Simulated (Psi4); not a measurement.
**Single-point calculation, with input and output: C2H6B**

System: C2H6B, multiplicity 2.
Method: wB97X-D/def2-SVP, UKS (Psi4 1.11).

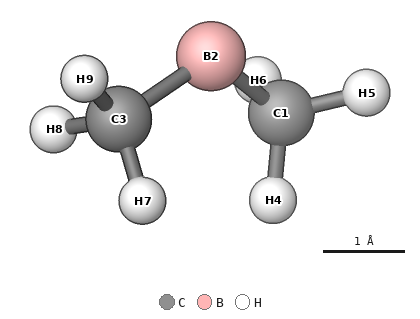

The input geometry (ball-and-stick view, seen at a tilt; atoms are numbered from 1 in the order of the input).

Summary

| quantity | value |
| --- | --- |
| outcome | converged |
| total energy | −104.492228 hartree |
| dispersion energy | −0.002126 hartree |
| basis functions | 72 |
| ⟨S²⟩ | 0.752 |
| dipole moment | 1.04 D |
| hardware | 1 thread of Intel Xeon (Sapphire Rapids), 32 GiB of memory available, shared host |
| wall time | 7.8 s |
| peak memory | 0.61 GiB |

Input (job.inp)
```
memory 1600 mb

molecule m {
  0 2
  C
  B 1 1.56917
  C 2 1.568325 1 120.30873
  H 1 1.091944 2 115.38602 3 -12.61571
  H 1 1.095321 4 109.01357 2 126.71586
  H 1 1.099253 4 107.53656 5 113.13556
  H 3 1.094304 2 112.61577 1 42.75301
  H 3 1.100138 7 105.11198 2 116.20353
  H 3 1.092247 7 109.30355 8 114.57416
  symmetry c1
}

set {
  basis     def2-SVP
  reference uks
}

e_tot, wfn = energy("wb97x-d", return_wfn=True)
print_variables()
```

Launched with:
```bash
psi4 job.inp job.out -n 1
```

What the program printed
```
Psi4 1.11 release

   => Loading Basis Set <=

    Name: DEF2-SVP
    Role: ORBITAL
    Keyword: BASIS

   => WB97X-D: Empirical Dispersion <=

    Chai and Head-Gordon Dispersion Correction

        s6 =       1.000000

         ---------------------------------------------------------
                                   SCF
                              UKS Reference
                        1 Threads,   1525 MiB Core
         ---------------------------------------------------------

  ==> Geometry <==

    Molecular point group: c1
    Full point group: C1

    Geometry (in Angstrom), charge = 0, multiplicity = 2:

       Center              X                  Y                   Z               Mass
    ------------   -----------------  -----------------  -----------------  -----------------
         C            0.005600855960     0.519523352477    -1.267952974064    12.000000000000
         B            0.005600855960     0.519523352477     0.301217025936    11.009305360000
         C            0.005600855960    -0.834440896105     1.092686620543    12.000000000000
         H            0.221064398828    -0.443165156663    -1.736085428824     1.007825032230
         H            0.687292080476     1.274448608093    -1.674293995736     1.007825032230
         H           -0.993541937963     0.833816018137    -1.601555965167     1.007825032230
         H            0.691335045239    -1.572065802188     0.664692036470     1.007825032230
         H           -0.996286802998    -1.274489104886     0.979186348208     1.007825032230
         H            0.195577575298    -0.744058062834     2.164481049791     1.007825032230

  Running in c1 symmetry.

  Rotational constants: A =      1.52013  B =      0.25549  C =      0.23747 [cm^-1]
  Rotational constants: A =  45572.37624  B =   7659.45118  C =   7119.30651 [MHz]
  Nuclear repulsion =   60.866145631162929

  Charge       = 0
  Multiplicity = 2
  Electrons    = 23
  Nalpha       = 12
  Nbeta        = 11

  ==> Algorithm <==

  SCF Algorithm Type is DF.
  DIIS enabled.
  MOM disabled.
  Fractional occupation disabled.
  Guess Type is SAD.
  Energy threshold   = 1.00e-06
  Density threshold  = 1.00e-06
  Integral threshold = 1.00e-12

  ==> Primary Basis <==

  Basis Set: DEF2-SVP
    Blend: DEF2-SVP
    Number of shells: 36
    Number of basis functions: 72
    Number of Cartesian functions: 75
    Spherical Harmonics?: true
    Max angular momentum: 2

  ==> DFT Potential <==

   => LibXC <=

    Version 7.1.2

   => Composite Functional: WB97X-D <=

    wB97X-D Hyb-GGA Exchange-Correlation Functional

    Deriv               =              1
    GGA                 =           TRUE
    Meta                =          FALSE

    Exchange Hybrid     =           TRUE
    MP2 Hybrid          =          FALSE

   => Exchange-Correlation Functionals <=

    1.0000   wB97X-D range-separated functional

   => Exact (HF) Exchange <=

    0.7780            HF,LR [omega = 0.2000]
    0.2220               HF

   => LibXC Density Thresholds  <==

    XC_HYB_GGA_XC_WB97X_D:  1.00E-14

   => Molecular Quadrature <=

    Radial Scheme          =       TREUTLER
    Pruning Scheme         =           NONE
    Nuclear Scheme         =       TREUTLER

    Blocking Scheme        =         OCTREE
    BS radius alpha        =              1
    Pruning alpha          =              1
    Radial Points          =             75
    Spherical Points       =            302
    Total Points           =         194567
    Total Blocks           =           1511
    Max Points             =            256
    Max Functions          =             72
    Weights Tolerance      =       1.00E-15

   => Loading Basis Set <=

    Name: (DEF2-SVP AUX)
    Role: JKFIT
    Keyword: DF_BASIS_SCF

  ==> Integral Setup <==

  DFHelper Memory: AOs need 0.040 GiB; user supplied 0.765 GiB.
  SCF_SUBTYPE=INCORE selected. In-core MEM_DF algorithm will be used.
  Using in-core AOs.

  ==> MemDFJK: Density-Fitted J/K Matrices <==

    J tasked:                   Yes
    K tasked:                   Yes
    wK tasked:                  Yes
    Omega:                2.000E-01
    Memory [MiB]:               783
    Algorithm:                 Core
    Schwarz Cutoff:           1E-12
    Mask sparsity (%):       0.2701
    Fitting Condition:        1E-10

   => Auxiliary Basis Set <=

  Basis Set: (DEF2-SVP AUX)
    Blend: DEF2-UNIVERSAL-JKFIT
    Number of shells: 111
    Number of basis functions: 333
    Number of Cartesian functions: 387
    Spherical Harmonics?: true
    Max angular momentum: 4

  Cached 100.0% of DFT collocation blocks in 0.353 [GiB].

  Minimum eigenvalue in the overlap matrix is 7.1858468844E-03.
  Reciprocal condition number of the overlap matrix is 1.2413558977E-03.
    Using symmetric orthogonalization.

  ==> Pre-Iterations <==

  SCF Guess: Superposition of Atomic Densities via on-the-fly atomic UHF (no occupation information).

   -------------------------
    Irrep   Nso     Nmo
   -------------------------
     A         72      72
   -------------------------
    Total      72      72
   -------------------------

  ==> Iterations <==

                           Total Energy        Delta E     RMS |[F,P]|

   @DF-UKS iter SAD:  -103.72644717272543   -1.03726e+02   0.00000e+00
   @DF-UKS iter   1:  -104.27196888291380   -5.45522e-01   8.83883e-03 ADIIS/DIIS
   @DF-UKS iter   2:  -104.38092788004371   -1.08959e-01   6.36996e-03 ADIIS/DIIS
   @DF-UKS iter   3:  -104.49175858013710   -1.10831e-01   2.84449e-04 ADIIS/DIIS
   @DF-UKS iter   4:  -104.49219077712401   -4.32197e-04   8.14223e-05 DIIS
   @DF-UKS iter   5:  -104.49222473839929   -3.39613e-05   2.18956e-05 DIIS
   @DF-UKS iter   6:  -104.49222750280832   -2.76441e-06   4.74035e-06 DIIS
   @DF-UKS iter   7:  -104.49222776191525   -2.59107e-07   2.04656e-06 DIIS
   @DF-UKS iter   8:  -104.49222783187142   -6.99562e-08   1.06786e-06 DIIS
   @DF-UKS iter   9:  -104.49222787241921   -4.05478e-08   6.98462e-07 DIIS
  Energy and wave function converged.

  ==> Post-Iterations <==

   Electrons on quadrature grid:
      Nalpha   =   12.0000004598 ; deviation = 4.598e-07
      Nbeta    =   11.0000010051 ; deviation = 1.005e-06
      Ntotal   =   23.0000014649 ; deviation = 1.465e-06

   @Spin Contamination Metric:   1.719505460E-03
   @S^2 Expected:                7.500000000E-01
   @S^2 Observed:                7.517195055E-01
   @S   Expected:                5.000000000E-01
   @S   Observed:                5.000000000E-01

    Orbital Energies [Eh]
    ---------------------

    Alpha Occupied:

       1A    -10.276502     2A    -10.275867     3A     -6.880021
       4A     -0.809196     5A     -0.773063     6A     -0.527384
       7A     -0.505246     8A     -0.494314     9A     -0.478346
      10A     -0.469262    11A     -0.405060    12A     -0.260892

    Alpha Virtual:

      13A      0.039148    14A      0.145991    15A      0.179967
      16A      0.200761    17A      0.207039    18A      0.222897
      19A      0.232031    20A      0.309192    21A      0.321346
      22A      0.350136    23A      0.436084    24A      0.452929
      25A      0.460045    26A      0.536770    27A      0.554756
      28A      0.604756    29A      0.673736    30A      0.697724
      31A      0.722279    32A      0.747113    33A      0.760137
      34A      0.770794    35A      0.778887    36A      0.786759
      37A      0.806660    38A      0.912642    39A      1.018664
      40A      1.040238    41A      1.076354    42A      1.121263
      43A      1.318278    44A      1.400296    45A      1.479308
      46A      1.504967    47A      1.546930    48A      1.607374
      49A      1.626676    50A      1.626901    51A      1.843612
      52A      1.869658    53A      1.877957    54A      1.906538
      55A      1.982715    56A      1.996505    57A      2.063687
      58A      2.107838    59A      2.126192    60A      2.195180
      61A      2.422518    62A      2.453876    63A      2.537389
      64A      2.548861    65A      2.588009    66A      2.610179
      67A      2.786398    68A      2.821699    69A      3.018100
      70A      3.030564    71A      3.031964    72A      3.066093

    Beta Occupied:

       1A    -10.275903     2A    -10.275346     3A     -6.871142
       4A     -0.803383     5A     -0.770352     6A     -0.513244
       7A     -0.495521     8A     -0.487668     9A     -0.472259
      10A     -0.468616    11A     -0.396649

    Beta Virtual:

      12A      0.016851    13A      0.059048    14A      0.149284
      15A      0.181231    16A      0.202702    17A      0.207506
      18A      0.223789    19A      0.234551    20A      0.316415
      21A      0.321630    22A      0.380787    23A      0.466677
      24A      0.473464    25A      0.474638    26A      0.544653
      27A      0.556001    28A      0.612485    29A      0.678460
      30A      0.705111    31A      0.733099    32A      0.748731
      33A      0.761204    34A      0.772601    35A      0.780623
      36A      0.789661    37A      0.810349    38A      0.915839
      39A      1.023863    40A      1.051819    41A      1.101192
      42A      1.151329    43A      1.321902    44A      1.421013
      45A      1.491229    46A      1.519385    47A      1.562720
      48A      1.627794    49A      1.628152    50A      1.633072
      51A      1.845505    52A      1.872118    53A      1.880506
      54A      1.909196    55A      1.986769    56A      2.000356
      57A      2.066029    58A      2.113379    59A      2.134070
      60A      2.199521    61A      2.426083    62A      2.458017
      63A      2.539158    64A      2.551743    65A      2.591944
      66A      2.613729    67A      2.788967    68A      2.824556
      69A      3.019831    70A      3.032164    71A      3.033079
      72A      3.068876

    Final Occupation by Irrep:
              A
    DOCC [    11 ]
    SOCC [     1 ]
    NA   [    12 ]
    NB   [    11 ]

  @DF-UKS Final Energy:  -104.49222787241921

   => Energetics <=

    Nuclear Repulsion Energy =             60.8661456311629294
    One-Electron Energy =                -258.9735016310830247
    Two-Electron Energy =                 105.1184519286209422
    DFT Exchange-Correlation Energy =     -11.5011975458117366
    Empirical Dispersion Energy =          -0.0021262553083267
    VV10 Nonlocal Energy =                  0.0000000000000000
    Total Energy =                       -104.4922278724192068

  UHF NO Occupations:
  HONO-2 :   10  A 1.9998084
  HONO-1 :   11  A 1.9995138
  HONO-0 :   12  A 1.0000000
  LUNO+0 :   13  A 0.0004862
  LUNO+1 :   14  A 0.0001916
  LUNO+2 :   15  A 0.0001069
  LUNO+3 :   16  A 0.0000466

Computation Completed

Properties will be evaluated at   0.000000,   0.000000,   0.000000 [a0]

Properties computed using the SCF density matrix

 Multipole Moments:

 ------------------------------------------------------------------------------------
     Multipole            Electronic (a.u.)      Nuclear  (a.u.)        Total (a.u.)
 ------------------------------------------------------------------------------------

 L = 1.  Multiply by 2.5417464519 to convert [e a0] to [Debye]
 Dipole X            :          0.1425481           -0.1877350           -0.0451869
 Dipole Y            :          1.9584811           -2.3005564           -0.3420752
 Dipole Z            :          1.1926223           -1.4155730           -0.2229506
 Magnitude           :                                                    0.4108093

 ------------------------------------------------------------------------------------

	total time  =          7 seconds =       0.12 minutes

  Variable Map:
  ----------------------------------------------------------------------------
  "CURRENT ENERGY"                       =>    -104.492227872419
  "CURRENT REFERENCE ENERGY"             =>    -104.492227872419
  "DD SOLVATION ENERGY"                  =>       0.000000000000
  "DFT FUNCTIONAL TOTAL ENERGY"          =>    -104.490101617111
  "DFT TOTAL ENERGY"                     =>    -104.492227872419
  "DFT VV10 ENERGY"                      =>       0.000000000000
  "DFT XC ENERGY"                        =>     -11.501197545812
  "DISPERSION CORRECTION ENERGY"         =>      -0.002126255308
  "GRID ELECTRONS ALPHA"                 =>      12.000000459804
  "GRID ELECTRONS BETA"                  =>      11.000001005054
  "GRID ELECTRONS TOTAL"                 =>      23.000001464858
  "NUCLEAR REPULSION ENERGY"             =>      60.866145631163
  "ONE-ELECTRON ENERGY"                  =>    -258.973501631083
  "PCM POLARIZATION ENERGY"              =>       0.000000000000
  "PE ENERGY"                            =>       0.000000000000
  "SCF ITERATION ENERGY"                 =>    -104.492227872419
  "SCF ITERATIONS"                       =>       9.000000000000
  "SCF TOTAL ENERGY"                     =>    -104.492227872419
  "TWO-ELECTRON ENERGY"                  =>     105.118451928621
  "WB97X-D DISPERSION CORRECTION ENERGY" =>      -0.002126255308
  "XC GRID RADIAL POINTS"                =>      75.000000000000
  "XC GRID SPHERICAL POINTS"             =>     302.000000000000
  "XC GRID TOTAL POINTS"                 =>  194567.000000000000

  Array Variable Map:
  ----------------------------------------------------------------------------
  "CURRENT DIPOLE"                       =>      -0.045186946282 ... -0.222950603237 1 by 3
  "SCF DIPOLE"                           =>      -0.045186946282 ... -0.222950603237 1 by 3
  "SCF TOTAL ENERGIES"                   =>    -103.726447172725 ... -104.492227872419 1 by 10

    Psi4 run time: 0:00:06.57
```
